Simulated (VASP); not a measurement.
# Mo: a series in a change of volume

Wanted: the elastic response of Mo to a change of volume, with a fit that predicts a row left out.

Main program and level: VASP 6.6.1; r2SCAN; plane waves and PAW (Mo_sv), in the first sound run; inputs show where later runs differ.

## 1. The structure

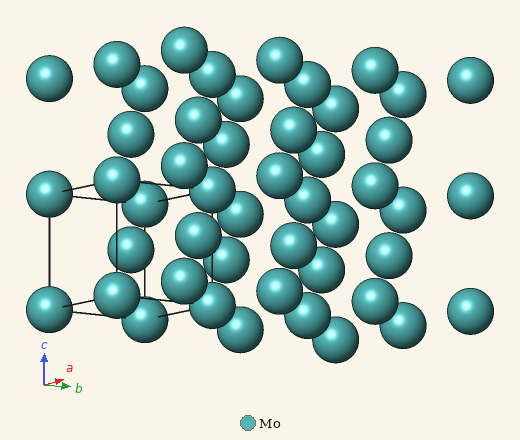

The cell as given, from a free direction (molybdenum teal). 2×3×2 cells are drawn. This picture shows the conventional cell, with its axes. Some periodic images of atoms are drawn too.

Structure file:

```cif
data_structure
_symmetry_space_group_name_H-M 'P 1'
_symmetry_Int_Tables_number 1
_cell_length_a 2.7280
_cell_length_b 2.7280
_cell_length_c 2.7280
_cell_angle_alpha 109.471
_cell_angle_beta 109.471
_cell_angle_gamma 109.471
_cell_volume 15.63
loop_
_atom_site_label
_atom_site_type_symbol
_atom_site_fract_x
_atom_site_fract_y
_atom_site_fract_z
_atom_site_occupancy
Mo1 Mo 0.00000 0.00000 0.00000 1
```

## 2. Relax the crystal, r2SCAN

The series starts from the cell that this level prefers, so that zero strain is near zero stress.

Level: r2SCAN; plane waves and PAW (Mo_sv).

Input file INCAR:

```
SYSTEM = Mo
PREC = Accurate
ENCUT = 450
EDIFF = 1E-07
NELM = 120
ISMEAR = 1
SIGMA = 0.15
LREAL = .FALSE.
ALGO = Normal
METAGGA = R2SCAN
LASPH = .TRUE.
NBANDS = 13
LORBIT = 11
LWAVE = .FALSE.
LCHARG = .FALSE.
KPAR = 8
IBRION = 2
NSW = 40
ISIF = 3
EDIFFG = -0.005
POTIM = 0.4
```

Input file POSCAR:

```
Mo
1.0
   -1.5750000000      1.5750000000      1.5750000000
    1.5750000000     -1.5750000000      1.5750000000
    1.5750000000      1.5750000000     -1.5750000000
Mo
1
Direct
    0.0000000000      0.0000000000      0.0000000000
```

Input file KPOINTS:

```
Automatic mesh
0
Gamma
26 26 26
0 0 0
```

The projector-augmented-wave data sets are Mo_sv (PBE family, release 64).

The run is started by

```
mpirun -np 8 vasp_std
```

The log of the run:

```text
[banner, memory and clock lines left out]
running    8 mpi-ranks, on    1 nodes
[...]
|                                                                             |
|           W    W    AA    RRRRR   N    N  II  N    N   GGGG   !!!           |
|           W    W   A  A   R    R  NN   N  II  NN   N  G    G  !!!           |
|           W    W  A    A  R    R  N N  N  II  N N  N  G       !!!           |
|           W WW W  AAAAAA  RRRRR   N  N N  II  N  N N  G  GGG   !            |
|           WW  WW  A    A  R   R   N   NN  II  N   NN  G    G                |
|           W    W  A    A  R    R  N    N  II  N    N   GGGG   !!!           |
|                                                                             |
|     For optimal performance we recommend to set                             |
|       NCORE = 2 up to number-of-cores-per-socket                            |
|     NCORE specifies how many cores store one orbital (NPAR=cpu/NCORE).      |
|     This setting can greatly improve the performance of VASP for DFT.       |
[...]
DAV:   6    -0.260786801161E+02   -0.85249E-06   -0.29620E-07 13796   0.528E-03    0.401E-04
DAV:   7    -0.260786801392E+02   -0.23046E-07   -0.53579E-09  7083   0.939E-04
   2 F= -.26078680E+02 E0= -.26079063E+02  d E =0.851272E-03
 trial-energy change:    0.000851  1 .order    0.000829   -0.001463    0.003122
 step:   0.3129(harm=  0.3191)  dis= 0.00000  next Energy=   -26.079760 (dE=-0.228E-03)
[...]
N       E                     dE             d eps       ncg     rms          rms(c)
DAV:   1    -0.260928066619E+02   -0.14127E-01   -0.28752E-01 13421   0.722E+00    0.123E+00
DAV:   2    -0.260806620992E+02    0.12145E-01   -0.17077E-02 13351   0.169E+00    0.231E-01
DAV:   3    -0.260796317103E+02    0.10304E-02   -0.32569E-03 13896   0.709E-01    0.188E-01
DAV:   4    -0.260797542364E+02   -0.12253E-03   -0.51811E-05 13872   0.790E-02    0.138E-02
DAV:   5    -0.260797567838E+02   -0.25474E-05   -0.26225E-06 15086   0.197E-02    0.247E-03
DAV:   6    -0.260797563128E+02    0.47093E-06   -0.14841E-07 11031   0.405E-03    0.440E-04
DAV:   7    -0.260797563406E+02   -0.27771E-07   -0.71648E-09  6898   0.107E-03
   3 F= -.26079756E+02 E0= -.26080134E+02  d E =-.224929E-03
[...]
reached required accuracy - stopping structural energy minimisation
```

Wall time 2.8 min (8 MPI ranks of AMD EPYC 7R13 (Zen 3), shared host); peak memory 1.3 GiB.

Lines that name or quote the potential files are left out of all logs, and their timing lines are given in words.

Parts of OUTCAR (step 2):

```text
  Total        0.0009271      0.0009271      0.0009271     -0.0000000      0.0000000     -0.0000000
  in kB        0.0946586      0.0946586      0.0946586     -0.0000000      0.0000000     -0.0000000
  external PRESSURE =       0.0946586 kB  Pullay stress =       0.0000000 kB

 POSITION                                       TOTAL-FORCE (eV/Angst)
 -----------------------------------------------------------------------------------
      0.00000      0.00000     -0.00000         0.000000     -0.000000      0.000000
 -----------------------------------------------------------------------------------
    total drift:                                0.000000     -0.000000     -0.000000

  FREE ENERGIE OF THE ION-ELECTRON SYSTEM (eV)
  ---------------------------------------------------
  free  energy   TOTEN  =       -26.0797563406 eV

  energy  without entropy=      -26.0808903489  energy(sigma->0) =      -26.08013434

 reached required accuracy - stopping structural energy minimisation

[... 3 further parts left out ...]
[key lines of the parts left out:]
E-fermi :  12.4758
```

Read from the output:

- energy(sigma→0) of the program: -26.0801 eV
- stress, compression positive: xx, yy, zz 0.01, 0.01, 0.01 GPa
- volume: 15.692 Å³
- ionic steps: 3

## 3. Relax at fixed volume, r2SCAN

One member in full: the volume is scaled by 1.02, and the cell is held.

Level: r2SCAN; plane waves and PAW (Mo_sv).

Edit INCAR of step 2 so:

```diff
@@ -15,7 +15,8 @@
 LCHARG = .FALSE.
-KPAR = 8
+KPAR = 2
 IBRION = 2
 NSW = 40
-ISIF = 3
-EDIFFG = -0.005
+ISIF = 2
+EDIFFG = -0.004
 POTIM = 0.4
+MAXMIX = 40
```

Input file POSCAR:

```
Mo
1.0
   -1.5875832017      1.5875832017      1.5875832017
    1.5875832017     -1.5875832017      1.5875832017
    1.5875832017      1.5875832017     -1.5875832017
Mo
1
Direct
    0.0000000000      0.0000000000      0.0000000000
```

KPOINTS is that of step 2.

The run is started by

```
mpirun -np 2 vasp_std
```

The log of the run:

```text
[banner, memory and clock lines left out]
running    2 mpi-ranks, on    1 nodes
[...]
[... a notice as in an earlier step ...]

 LDA part: xc-table for (None), standard interpolation
 POSCAR, INCAR and KPOINTS ok, starting setup
[...]
entering main loop
       N       E                     dE             d eps       ncg     rms          rms(c)
DAV:   1     0.649577456330E+02    0.64958E+02   -0.76102E+03 13487   0.102E+03
DAV:   2    -0.313469411025E+02   -0.96305E+02   -0.92702E+02 15371   0.299E+02
DAV:   3    -0.324218528055E+02   -0.10749E+01   -0.10720E+01 14766   0.315E+01
DAV:   4    -0.324244283191E+02   -0.25755E-02   -0.25755E-02 15046   0.187E+00
[...]
DAV:  11    -0.260750702928E+02    0.23499E-04   -0.23554E-05 14036   0.569E-02    0.648E-03
DAV:  12    -0.260750705756E+02   -0.28284E-06   -0.13914E-07 13367   0.426E-03    0.369E-03
DAV:  13    -0.260750706221E+02   -0.46495E-07   -0.39968E-08  7718   0.254E-03
   1 F= -.26075071E+02 E0= -.26075452E+02  d E =-.260751E+02
[...]
reached required accuracy - stopping structural energy minimisation
```

It took 4.1 min on 2 MPI ranks; peak memory 0.31 GiB.

OUTCAR, selected parts (step 3):

```text
  Total       -0.5202323     -0.5202323     -0.5202323      0.0000000      0.0000000      0.0000000
  in kB      -52.0760994    -52.0760994    -52.0760994      0.0000000      0.0000000      0.0000000
  external PRESSURE =     -52.0760994 kB  Pullay stress =       0.0000000 kB

 POSITION                                       TOTAL-FORCE (eV/Angst)
 -----------------------------------------------------------------------------------
      0.00000      0.00000      0.00000        -0.000000     -0.000000     -0.000000
 -----------------------------------------------------------------------------------
    total drift:                                0.000000     -0.000000      0.000000

  FREE ENERGIE OF THE ION-ELECTRON SYSTEM (eV)
  ---------------------------------------------------
  free  energy   TOTEN  =       -26.0750706221 eV

  energy  without entropy=      -26.0762138700  energy(sigma->0) =      -26.07545170

[... 2 parts as in an earlier step ...]

[... 2 further parts left out ...]
[key lines of the parts left out:]
E-fermi :  12.1571
```

Read from the output:

```
energy(sigma→0) of the program : -26.0755 eV
stress, compression positive   : xx, yy, zz -5.21, -5.21, -5.21 GPa
ionic steps                    : 1
```

## 4. The table

The other members went through these steps as far as the tables show, with the same cutoff and, step by step, the same mesh; 8 runs are not shown. The session took 1.5 core hours (wall time by ranks) on a shared machine.

| volume over the relaxed volume | volume (Å³/atom) | pressure (GPa) | energy above the unstrained row (meV/atom) |
| --- | --- | --- | --- |
| 0.940 | 14.750 | 19.301 | 55.343 |
| 0.960 | 15.064 | 12.226 | 24.104 |
| 0.980 | 15.378 | 5.818 | 6.065 |
| 0.990 | 15.535 | 2.847 | 1.612 |
| 1 | 15.692 | 0.023 | 0.000 |
| 1.010 | 15.849 | ? | ? |
| 1.020 | 16.006 | -5.208 | 4.777 |
| 1.040 | 16.319 | -9.915 | 19.298 |
| 1.060 | 16.633 | -14.149 | 42.601 |

## 5. A fit to the known rows

Fitting a cubic to the 8 known rows (u: logarithm of the volume ratio) gives pressure = − 317.2 u³ + 567.7 u² − 275.2 u + 0.02349 in GPa; the residuals are 7.2e-4 GPa r.m.s.

At u = 0.009950 this predicts -2.659 GPa.

## 6. The withheld row

The calculation gives -2.660 GPa, so the prediction is 0.001 GPa too high.

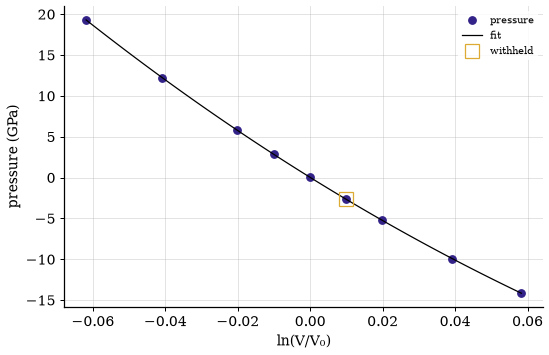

The rows, the fit and the withheld row.

A cubic of the pressure in ln(V/V₀) through all rows has the slope −B at V₀: B = 275 GPa, and its curvature gives B′ = 4.1.

## 7. Results

| Property | Result |
| --- | --- |
| error of the predicted pressure | 0.001 GPa |
| bulk modulus | 275 GPa |

In words: The slope of the energy gives 0.23 GPa at the relaxed volume where the pressure column has 0.02 GPa, a mark of the finite basis or of the smearing. These are static values: temperature and zero-point motion are left out. In a metal the slopes also depend on mesh and smearing, which were held through the series.

[Lines on the potential files, build, host, timing and source positions are cut from VASP's logs without a mark.]

[Logs are printed without paths, hosts, clocks, repeated set-up lines and the standing remarks that a program may print on its own settings, such as how far it seeks lower states.]

[Hosts, paths, dates, database ids (printed as entryN), source tags and the programs' standing remarks are cut or masked in the printed files.]

[In band tables of VASP the shares of atoms and orbitals are scaled to a sum of 1 inside the atoms' spheres.]
